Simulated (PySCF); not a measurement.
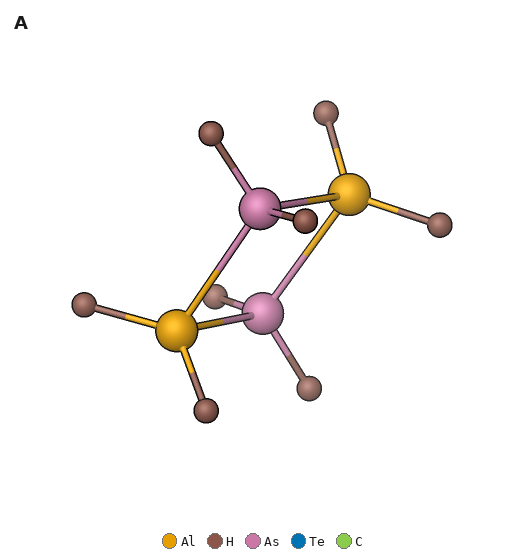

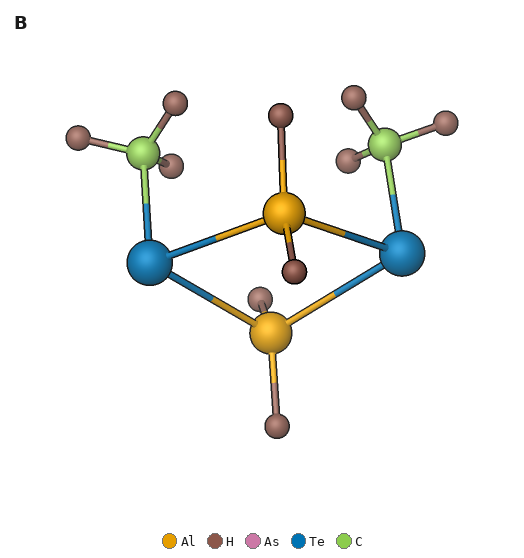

Two related species, optimised with PBE0-D3(BJ)/def2-SVP; properties computed with PySCF 2.14.0. Both: charge 0, singlet.

> What are A and B?

A is (H2Al-mu-AsH2)2, B is (H2Al-mu-TeMe)2.

Compare them. With PBE0/def2-SVPD: dipole moment (D), HOMO–LUMO gap (eV), HOMO energy (Kohn–Sham orbital) (eV), lowest vertical singlet excitation (eV), mean static polarisability (bohr³).

```csv
quantity,A,B
dipole moment (D),0.10,2.71
HOMO–LUMO gap (eV),6.03,5.89
HOMO energy (Kohn–Sham orbital) (eV),−7.35,−7.06
lowest vertical singlet excitation (eV),4.85,4.80
mean static polarisability (bohr³),130.2,168.6
```

Each is one conformer, and no frequency run is at hand to confirm it as a minimum.

Timing: 4 timed runs behind this (inputs of 12 to 16 atoms) needed 3.2 to 6.7 min of wall time each, on one thread of Arm Neoverse N1 or Arm Neoverse V1. The hosts were shared with other jobs, which can slow a run.
